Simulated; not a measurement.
Single-point calculation, with input and output: W₂C

The run: single-point calculation of W₂C (slab, 3 atoms in the cell). Method and program: DFT, PBE, dispersion d3bj, plane waves, PAW, no spin polarisation.

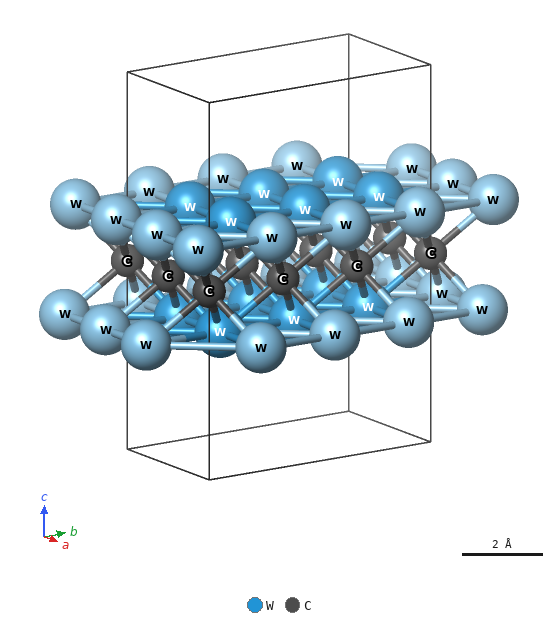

*The structure (ball-and-stick view of the 2 × 3 repeat of the cell, with the vacuum cut short, seen slightly off an axis; neighbours outside the cell are drawn fainter).*

## Key numbers

- outcome: converged
- electrons treated: 32
- free energy: −21018.4157 eV
- Fermi energy: −5.233 eV
- gap on the k-point mesh: none (metallic)
- largest force (length of the vector): under 0.001 eV/Å
- hardware: 1 thread of Intel Xeon @ 2.50GHz (Skylake/Cascade Lake), 189 GiB of memory available, shared host
- wall time: 19 s
- peak memory: 0.5 GiB

Settings chosen away from the usual ones: accuracy set to medium. Spin–orbit coupling is left out, which matters for W.

## Input
```yaml
crystal:
  lattice:
    - [2.9143264413, 0.0, 0.0]
    - [-1.4571632206, 2.5238807331, 0.0]
    - [0.0, 0.0, 30.0]
  atoms:
    - { symbol: W, position: [0.3333333333, 0.6666666667, 0.5425647396] }
    - { symbol: W, position: [0.6666666667, 0.3333333333, 0.4574352604] }
    - { symbol: C, position: [0.0, 0.0, 0.5] }
  periodic: [true, true, false]
basis:
  ecutwfc: 420
kpoints:
  mp_grid: { grid: [18, 18, 1] }
hamiltonian:
  xc: pbe
  dispersion: d3bj
scf:
  occupations: { method: gaussian, width: 0.1 }
output:
  forces: true
  eigenvalues: true
  stress: true
accuracy: medium
```

Command:
```bash
dft run input.yaml --threads 1 --pin off --max-ram 2560MiB --backend cpu --events-out ev --progress --plain --runs-dir out
```

## Output
```
Engine: dft, x86_64-unknown-linux-gnu
Pseudopotentials: kind: paw
Pseudopotential: W, paw, valence charge 14, recommended cutoff 420 eV (normal), W.paw
Pseudopotential: C, paw, valence charge 4, recommended cutoff 420 eV (normal), C.paw
Functional definition: PBE
  parameter kappa = 0.804
  parameter beta = 0.06672455060314922
  exchange = pbe_x(kappa = kappa, mu = beta*pi^2/3)
  correlation = pbe_c(beta = beta)
Crystal: 3 atoms, lattice volume = 220.662 Å³
Basis set: ecut = 420 eV, 4301 PW (Γ), exchange–correlation on 40×40×432 points (8 copies of the dense FFT grid, shifted against one another)
Bands: 20, of which v1, the nominal top of the filled ones, is band 16 counted from 1 (15 counted from 0)
Symmetry: 12 space group operations
Space group: P-3m1 (ITA 164), of the structure as read, at distance tolerance 6.0e-5 Å
k-points: 37 of 324
Non-local potential: W, projectors of the file, l = 0: 3, l = 1: 2, l = 2: 2, l = 3: 1
Non-local potential: C, projectors of the file, l = 0: 2, l = 1: 2, l = 2: 1
PAW form: soft (Blöchl's): semilocal exchange-correlation on the pseudo side does not see the compensation charge
PAW one-centre angular grid: W, 590 points (default); XC on 64 Gauss nodes
PAW one-centre angular grid: C, 110 points (default); XC on 64 Gauss nodes
Initial density: superposition of atomic densities (neutral atoms: chi_scale 0, normalization atom), corrected by the library's trained network
Initial wavefunctions: pseudopotential atomic-orbital guess
Functional: x = pbe(κ = 0.804, μ = 0.2195149727645171), c = pbe(β = 0.06672455060314922)
SCF iter   1: F=—  HF=-21018.422147 eV  |F-HF|=—  |Δ(HF+E_count)|=         —  Δρ=3.98e-3  dr2=9.62e-2  ethr=1.77e-3  ⟨swp⟩=11.1  Hψ=5868  notcnv=0
preconditioner: auto → LDOS  [metal: Δε(μ)=0.070 eV  Ē_g=6.480 eV  σ=0.100 eV  W_gap=0.34  n_scr=18 (ndim 8)  ℏωp=10.0 eV  f_vac=0.760  D(μ)=1.74/eV (n_scr^D=10)  β→1.0]
SCF iter   2: F=—  HF=-21018.421097 eV  |F-HF|=—  |Δ(HF+E_count)|=   1.05e-3  Δρ=2.03e-3  dr2=4.10e-2  ethr=3.01e-4  ⟨swp⟩=3.8  Hψ=2127  notcnv=0  defer=3
SCF iter   3: F=—  HF=-21018.415512 eV  |F-HF|=—  |Δ(HF+E_count)|=   5.59e-3  Δρ=4.35e-4  dr2=1.55e-3  ethr=1.28e-4  ⟨swp⟩=3.5  Hψ=1578  notcnv=0  defer=3
SCF iter   4: F=—  HF=-21018.415517 eV  |F-HF|=—  |Δ(HF+E_count)|=   5.07e-6  Δρ=1.04e-4  dr2=3.30e-5  ethr=4.84e-6  ⟨swp⟩=3.7  Hψ=1718  notcnv=0  defer=3
SCF iter   5: F=—  HF=-21018.415652 eV  |F-HF|=—  |Δ(HF+E_count)|=   1.35e-4  Δρ=2.46e-5  dr2=1.19e-6  ethr=1.03e-7  ⟨swp⟩=3.7  Hψ=1652  notcnv=0  defer=2
SCF iter   6: F=-21018.415653 eV  HF=-21018.415653 eV  |F-HF|=2.06e-7  |Δ(HF+E_count)|=   1.14e-6  Δρ=5.43e-6  dr2=6.80e-8  ethr=3.13e-10  ⟨swp⟩=17.7  Hψ=6396  notcnv=0
SCF 1 converged in 6 iterations: F = -21018.415653 eV  dr2 = 6.80e-8
  greatest PAW one-centre occupation: 1.000 electrons in one spin orbital (limit 2), on the W atom at site 1 (counted from 0), in its partial waves of l = 0
SCF converged after 6 iterations
Free energy (F): -21018.415653 eV
Harris-Foulkes:  -21018.415653 eV  (|F-HF|=2.06e-7)
Internal energy: -21018.406875 eV  (E = F + TS)
E sigma→0 (E₀):  -21018.411264 eV
Entropy (-TS):   -0.008778 eV (-2.926 meV/atom)
Fermi energy:    -5.232986 eV
--- Per-component energies (eV) ---
  E_band       = -1001.588119
  E_kinetic    = 988.334300
  E_local      = -77238.456328  (includes V_loc(G=0)·N_el)
  E_nonlocal   = 28.125593
  E_hartree    = 38005.759042
  E_xc         = -580.086977
  E_vxc        = -534.639303  (∫ρ·V_xc dr)
  E_paw        = -17224.019932  (= ΣΔE_a)
  E_vpaw       = -256.508980  (= ΣTr[D̂ρ^β])
  E_aug_tail   = -0.000123  (compensation charges beyond the density's cutoff)
  E_ewald      = 35002.839130
  E_disp       = -0.901581  (pairwise vdW)
  E_smearing   = -0.008778  (= −TS)
  E_closure    = -0.000000  (closes the sum)
  Σ components = -21018.415653   (vs F -21018.415653, Δ=0.00e0)
--- Forces (eV/Å), atoms counted from 1 ---
  atom   1  W     -0.00000000     0.00000000    -0.00047746
  atom   2  W     -0.00000000     0.00000000     0.00047746
  atom   3  C      0.00000000     0.00000000     0.00000000
  max |Σ_I F_I| component: 2.78e-17 eV/Å
--- 2D stress c σ (N/m, compression-positive) ---
       -3.410742       0.000000       0.000000
        0.000000      -3.410742       0.000000
        0.000000       0.000000       0.000000
  P = ½ c Tr σ = -3.4107 N/m
--- Band table (eV; the first three rows and the last of 37) ---
  k-point 0: bands = ["-79.5308", "-79.5067", "-44.2087", "-43.8128", "-43.3565", "-43.3565", "-43.3256", "-43.3256", "-19.3177", "-13.5917", "-9.6354", "-9.6354", "-8.5728", "-6.2165", "-6.1762", "-6.1521", "-6.1521", "-4.2578", "-4.2578", "-3.6046"]
  k-point 1: bands = ["-79.5290", "-79.5052", "-44.2032", "-43.8119", "-43.3808", "-43.3634", "-43.3482", "-43.3297", "-19.2623", "-13.4853", "-9.8122", "-9.6193", "-8.5122", "-6.4128", "-6.2207", "-6.0909", "-6.0554", "-4.4529", "-4.3722", "-3.5424"]
  k-point 2: bands = ["-79.5238", "-79.5009", "-44.1874", "-43.8100", "-43.4496", "-43.4126", "-43.3826", "-43.3418", "-19.1042", "-13.1818", "-10.2526", "-9.5841", "-8.3665", "-6.7944", "-6.5294", "-5.9082", "-5.7722", "-4.6062", "-4.5155", "-3.4712"]
  k-point 36: bands = ["-79.4571", "-79.4571", "-43.9638", "-43.9638", "-43.9490", "-43.8317", "-43.7578", "-43.7578", "-17.3295", "-12.0815", "-12.0815", "-10.5399", "-6.8425", "-6.7498", "-6.7498", "-5.8696", "-3.4419", "-3.4419", "-2.4794", "-2.4794"]
```

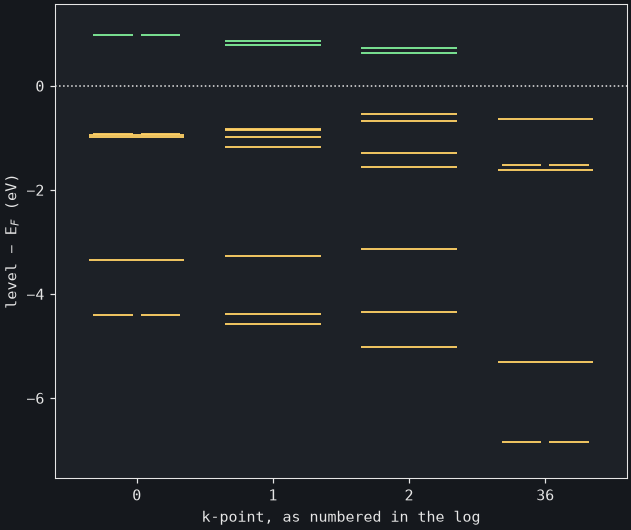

*Kohn–Sham levels near the Fermi level (dotted) at the few k-points that the log prints; levels within 0.02 eV of each other stand side by side.*

The system is metallic on the full mesh.
